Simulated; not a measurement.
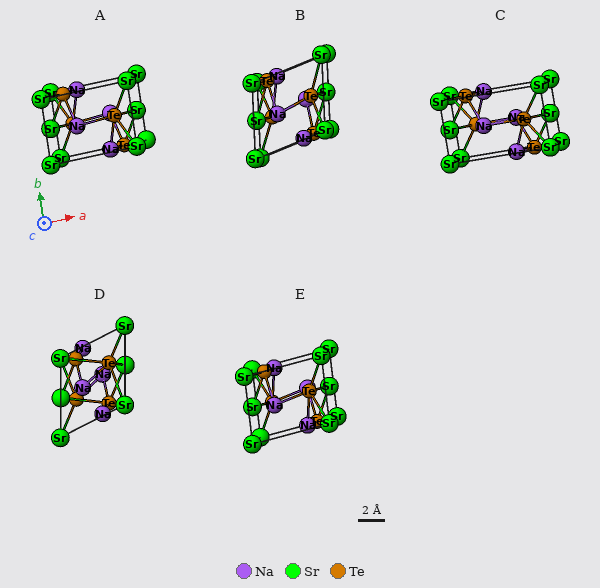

5 geometries from one relaxation of solid Na$_{2}$SrTe$_{2}$ (built on the Bi2SeO2-139 type type), in shuffled order. The picture is a ball-and-stick view of the cell of the calculation, reduced to other axes, seen along the c axis. Lengths and directions refer to the drawn axes.

Case: shaken.

Theory: DFT, PBEsol, plane waves, PAW. Set-up: plane-wave cutoff 420 eV; k-point mesh 4 × 4 × 4; occupations fermi dirac; smearing width 0.05 eV; no spin polarisation; cell and atoms relaxed; force threshold 0.01 eV/Å; at most 120 steps.

Order the frames from highest to lowest energy.

Answer. D, B, E, A, C. They are steps 0, 5, 9, 17, 26, at +364 meV per atom, +305 meV per atom, +168 meV per atom, +59.3 meV per atom relative to the last. The largest moves relative to the cell, 0.73 Å, are those of Te atoms. Largest moves by element: Te 0.73 Å, Na 0.26 Å, Sr 0.06 Å. The volume changes by +7.4 %, with a 5.825 → 7.925 Å (+36.1 %), b 6.179 → 4.916 Å (−20.4 %), c 10.041 → 8.507 Å (−15.3 %), α 84.9° → 90.0°, β 74.2° → 90.0°, γ 62.6° → 90.0°. Near-neighbour distances that change, for instance: Sr–Te 3.761 → 6.745 Å, Sr–Te 3.796 → 6.745 Å, Sr–Te 3.867 → 6.745 Å, Na–Te 2.997 → 4.752 Å. New bonds form, among them: Na–Te (4.68 → 3.06 Å), Na–Te (4.70 → 3.06 Å), Na–Te (4.73 → 3.06 Å), Na–Te (4.74 → 3.06 Å). Bonds break, among them: Na–Te (3.00 → 4.75 Å), Na–Te (3.04 → 4.75 Å), Na–Te (3.05 → 4.75 Å), Na–Te (3.07 → 4.75 Å). Among the angles between lasting bonds that change: Na–Te–Sr 78.5° → 122.5°, Na–Te–Sr 79.3° → 122.5°, Sr–Te–Na 79.5° → 122.5°. The space group (tolerance 0.01 Å) goes from P1 (No. 1) to P-3m1 (No. 164). The energy falls by 364 meV per atom in 22 accepted moves (26 points after the start). Largest force component: 0.29 eV/Å at the start, 0.0087 eV/Å at the end. The pressure goes from 0.69 to −0.02 GPa. The line search rejected the trial step at point 10 of the run. At 3 points the geometry stayed and the basis and grid were re-selected for the new cell (energy shift of 34.2 meV per atom at most each time). The run took 18 min on 2 threads of Arm Neoverse V2, with other jobs on the host, peak memory 1.1 GiB.
